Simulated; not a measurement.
System: InS/InS (GaSe type multilayer).

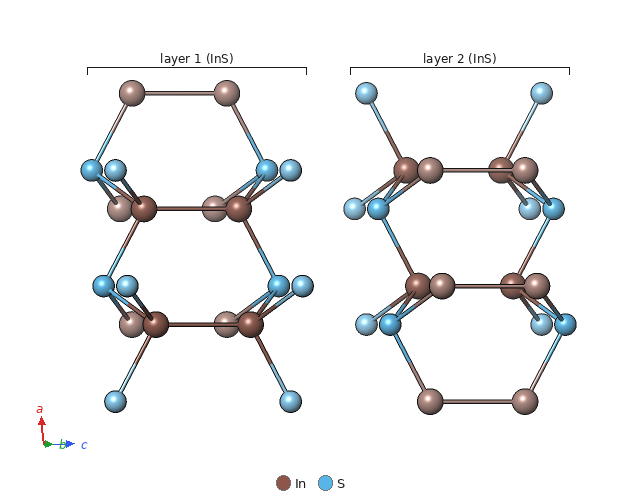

The structure (indium brown, sulfur blue). 2×1×1 cells are drawn. Some periodic images of atoms are drawn too.

The cell holds 8 atoms: 4 In and 4 S. Its edges and angles: a = 3.879 Å, b = 3.879 Å, c = 49.800 Å, α = 90.0°, β = 90.0°, γ = 120.0°. Regions: layer 1 (InS), 4 atoms (2 In and 2 S); layer 2 (InS), 4 atoms (2 In and 2 S). Vacuum lies along c.

```xyz
8
Lattice="3.8786 0.0000 0.0000 -1.9393 3.3589 0.0000 0.0000 0.0000 49.8000" Properties=species:S:1:pos:R:3
In    0.0000    2.2393   22.2474
In    0.0000    2.2393   19.4494
S     1.9393    1.1196   23.4310
S     1.9393    1.1196   18.2584
In    1.9393    1.1196   30.3506
In    1.9393    1.1196   27.5526
S     0.0000    2.2393   31.5416
S     0.0000    2.2393   26.3690
```

The structure was relaxed with PBE-D3(BJ). At the settings of the band run the largest force is still 0.07 eV/Å. The runs that relaxed it are not among those shown.

Gaps computed with an electronic-structure code without a self-energy: PBE 1.38 eV, PBE+SOC 1.39 eV and HSE06 2.21 eV.

**Question.** What gap should G0W0 on PBE give (6×6×1 mesh, 520 empty bands, screening to 50 eV, PAW set soft_1 files)?

About 2.34 eV: on its mesh the run moves the gap from 1.42 eV by +0.96 eV, and the mesh misses the edges by 0.04 eV. Among the scalar-relativistic levels given, HSE06 is nearest (−0.13 eV). Bands and cutoff are finite, so the gap is not at the basis limit. The miss can reach some tenths of an eV and take either sign; the mesh is an error of its own. The mesh in the plane is coarse for a sheet; gap and any exciton binding can still move on denser ones. The many-body steps are scalar-relativistic: spin-orbit coupling is not in them.

Measured cost of this study's runs, whether or not they are used above (InS, 8 atoms, cutoff 420 eV), all on 8 threads of Arm Neoverse V2, shared host:

| run | level | k-mesh | empty bands | screening cutoff | frequencies | wall time |
| --- | --- | --- | --- | --- | --- | --- |
| SCF and bands | PBE | 6×6×1 | – | – | – | 6.4 s |
| G0W0 | PBE | 6×6×1 | 520 | 50 eV | contour deformation | 3.1 min |
| SCF and bands | HSE06 | 3×3×1 | – | – | – | 60 s |
| SCF and bands | PBE, spin-orbit | 6×6×1 | – | – | – | 29 s |

[Paths, hosts, dates, memory and timing lines, banners, echoed tables and standing remarks are left out of the program output.]

[Logs are printed without paths, hosts, clocks, repeated set-up lines and the standing remarks that a program may print on its own settings, such as how far it seeks lower states.]

[Runs of the session that timed out or met a known fault of the program may be left out.]

[Cells called generated may have been cut or substituted from an entry of the Crystallography Open Database or the Materials Project.]

[Hosts, paths, dates, database ids (printed as entryN), source tags and the programs' standing remarks are cut or masked in the printed files.]
